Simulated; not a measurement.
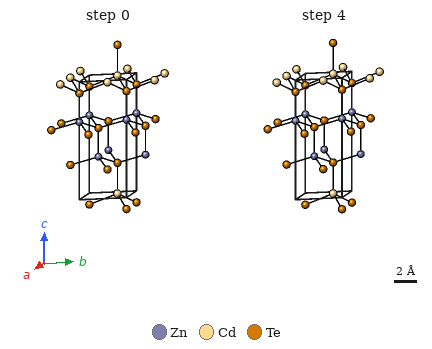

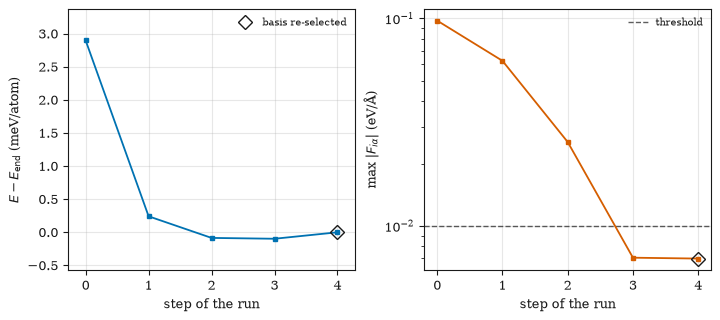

First and last geometry of a relaxation of a crystal of Zn2CdTe3 (a generated structure, set up in P3m1), with the history of the run. The picture is a ball-and-stick view of the cell of the calculation, seen slightly off an axis.

Level of theory: DFT PBE, scalar-relativistic, plane waves, PAW.

Input
```yaml
crystal:
  lattice:
    - [4.5240301662, 0.0, 0.0]
    - [-2.2620150831, 3.9179250514, 0.0]
    - [0.0, 0.0, 10.8566224815]
  atoms:
    - { symbol: Zn, position: [0.6666666667, 0.3333333333, 0.3389499889] }
    - { symbol: Zn, position: [0.0, 0.0, 0.6587749067] }
    - { symbol: Cd, position: [0.3333333333, 0.6666666667, 0.0025262098] }
    - { symbol: Te, position: [0.3333333333, 0.6666666667, 0.2634458095] }
    - { symbol: Te, position: [0.6666666667, 0.3333333333, 0.5835417884] }
    - { symbol: Te, position: [0.0, 0.0, 0.9027612968] }
basis:
  ecutwfc: 420
kpoints:
  mp_grid: { grid: [6, 6, 4] }
hamiltonian:
  xc: pbe
scf:
  occupations: { method: gaussian, width: 0.02 }
output:
  forces: true
  stress: true
  eigenvalues: true
relax:
  adjacent_minimum: "off"
  f_tol: 0.01
  max_steps: 80
  cell: { stress_tol: 0.05 }
```

Command:
```bash
dft run input.yaml --threads 4 --pin off --max-ram 8192MiB --backend cpu --events-out ev --progress --plain --runs-dir out
```

**Did the run converge, and what did it change?**

It converged. The largest moves relative to the cell, 0.012 Å, are those of Cd3 and Te4. Cd3 goes along +c. By element the largest moves are Cd 0.012 Å, Te 0.012 Å, Zn 0.007 Å. The drawn cell changes as follows: a = b 4.524 → 4.468 Å (−1.2 %), c 10.857 → 11.002 Å (+1.3 %); the volume changes by −1.2 %. Among the contacts that change: Zn1–Te5 2.655 → 2.679 Å, Zn2–Te5 2.737 → 2.713 Å, Zn1–Te4 2.738 → 2.715 Å, Zn2–Te6 2.649 → 2.671 Å. The space group stays P3m1 (No. 156). After 3 accepted moves (4 points after the start) the energy has fallen by 2.9 meV per atom. Largest force component: 0.098 eV/Å at the start, 0.007 eV/Å at the end. Pressure: −0.42 GPa at the start and −0.02 GPa at the end. At 1 point the geometry stayed and the basis and grid were re-selected for the new cell (energy shift of 0.1 meV per atom at most each time). The run took 28 s on 4 threads of Arm Neoverse V2, on a shared host, peak memory 0.67 GiB.
